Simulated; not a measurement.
# Two runs on KSiH4

System: KSiH4, charge +1.
Method of run 1: RHF/def2-TZVPD.

Text and figures count atoms from 1; the logs count them from 0 in places.

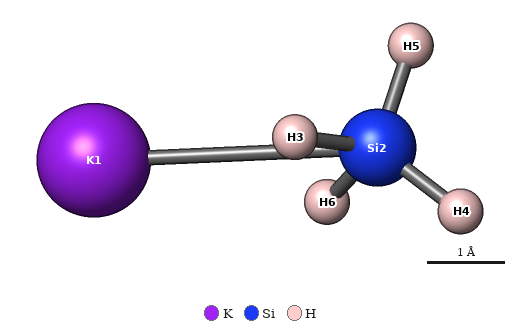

**Figure 1.** The input geometry (ball-and-stick view, seen at a tilt; atoms are numbered from 1 in the order of the input). Sticks mark near contacts.

**Input file, run 1**
```yaml
crystal:
  periodic: [false, false, false]
  atoms:
    - { symbol: K, position_ang: [-1.185826, -0.041004, -2.90869] }
    - { symbol: Si, position_ang: [0.017592, 0.022719, 0.657179] }
    - { symbol: H, position_ang: [-0.072798, -1.192061, -0.200309] }
    - { symbol: H, position_ang: [1.266255, -0.008147, 1.423717] }
    - { symbol: H, position_ang: [-1.184832, 0.129002, 1.48815] }
    - { symbol: H, position_ang: [0.055673, 1.155645, -0.31035] }
total_charge: 1
basis:
  gaussian: { orbitals: def2-TZVPD }
hamiltonian:
  xc: hf
output:
  forces: true
```

Command:
```bash
dft run input.yaml --threads 1 --pin off --max-ram 2560MiB --backend cpu --events-out ev --progress --plain --runs-dir out
```

Hardware: 1 thread of Intel Xeon @ 2.50GHz (Skylake/Cascade Lake), 128 GiB of memory available, shared host.

**Output (run 1)**
```
Engine: dft, x86_64-unknown-linux-gnu
Functional definition: HF
  exchange = exact_x
  correlation = 0
967 factors; their error is unknown
mean field evaluation 1: about -24224.1249 eV, gradient 1.4e1 eV
mean field evaluation 2: about -24224.9630 eV, gradient 4.2e0 eV
mean field evaluation 4: about -24225.0331 eV, gradient 2.2e-1 eV
mean field evaluation 8: about -24225.4573 eV, gradient 6.4e-2 eV
mean field -24225.45735779 eV, -890.2691372940 hartree, gradient 2.0e-5 eV, S^2 0.000000; 0 other end points of the search recorded, 0 dependent functions left out
the calculation of the forces begins
reference -24225.45735779 eV, -890.2691372940 hartree; 18, 18 occupied and 97, 97 virtual orbitals, 967 factors
Total energy: -24225.45735779 eV, -890.2691372940 hartree
Atom 0 at    -1.185826    -0.041004    -2.908690 Å, force     0.032563    -0.001050     0.012057 eV/Å
Atom 1 at     0.017592     0.022719     0.657179 Å, force     0.206157    -0.013613    -0.078316 eV/Å
Atom 2 at    -0.072798    -1.192061    -0.200309 Å, force    -0.081016     0.007070     0.017666 eV/Å
Atom 3 at     1.266255    -0.008147     1.423717 Å, force    -0.031879     0.002057     0.010224 eV/Å
Atom 4 at    -1.184832     0.129002     1.488150 Å, force    -0.044033     0.002758     0.021491 eV/Å
Atom 5 at     0.055673     1.155645    -0.310350 Å, force    -0.081792     0.002779     0.016878 eV/Å
Dipole moment:    -0.489001    -0.024261    -1.384859 e Å
```

The input of run 2 differs as follows (lines with − go, lines with + come):
```diff
-    - { symbol: K, position_ang: [-1.185826, -0.041004, -2.90869] }
+    - { symbol: K, position_ang: [1.295019, -0.151173, -2.1884] }
```

Predict how the results change.

With the same method and basis, run 2 lies 3.9 kcal/mol higher. The largest force goes from 0.221 to 0.844 eV/Å.

**Output (run 2)**
```
Engine: dft, x86_64-unknown-linux-gnu
Functional definition: HF
  exchange = exact_x
  correlation = 0
967 factors; their error is unknown
mean field evaluation 1: about -24223.8871 eV, gradient 1.5e1 eV
mean field evaluation 2: about -24224.7889 eV, gradient 4.5e0 eV
mean field evaluation 4: about -24224.8647 eV, gradient 2.2e-1 eV
mean field evaluation 8: about -24225.2883 eV, gradient 6.5e-2 eV
mean field -24225.28831326 eV, -890.2629250222 hartree, gradient 2.1e-5 eV, S^2 0.000000; 0 other end points of the search recorded, 0 dependent functions left out
the calculation of the forces begins
reference -24225.28831326 eV, -890.2629250222 hartree; 18, 18 occupied and 97, 97 virtual orbitals, 967 factors
Total energy: -24225.28831326 eV, -890.2629250222 hartree
Atom 0 at     1.295019    -0.151173    -2.188400 Å, force     0.327041    -0.051839    -0.686547 eV/Å
Atom 1 at     0.017592     0.022719     0.657179 Å, force    -0.671606     0.063313     0.506581 eV/Å
Atom 2 at    -0.072798    -1.192061    -0.200309 Å, force     0.084265     0.034554     0.103641 eV/Å
Atom 3 at     1.266255    -0.008147     1.423717 Å, force     0.112557    -0.008411    -0.041083 eV/Å
Atom 4 at    -1.184832     0.129002     1.488150 Å, force     0.077108    -0.005473    -0.009953 eV/Å
Atom 5 at     0.055673     1.155645    -0.310350 Å, force     0.070634    -0.032144     0.127361 eV/Å
Dipole moment:     0.476224    -0.063036    -0.993542 e Å
```

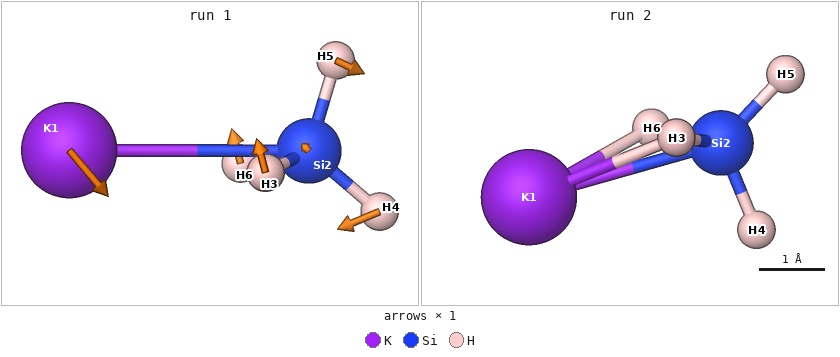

**Figure 2.** The two input geometries at one scale (ball-and-stick view, seen at a tilt). The orange arrows on the first give the shifts of the atoms after the best rigid fit, at true length. The atom that moves furthest after the best rigid fit is K1 (0.97 Å). By element the largest moves are K 0.97 Å, H 0.73 Å, Si 0.18 Å. Among the contacts that change: K1–Si2 3.764 → 3.124 Å, K1–H3 3.146 → 2.628 Å, K1–H6 3.118 → 2.602 Å.

**The two runs side by side**

```csv
quantity,run 1,run 2
outcome,converged,converged
total energy (hartree),−890.269137,−890.262925
largest force (eV/Å),0.221,0.844
basis functions,115,115
wall time (shared host),1.6 s,1.7 s
```
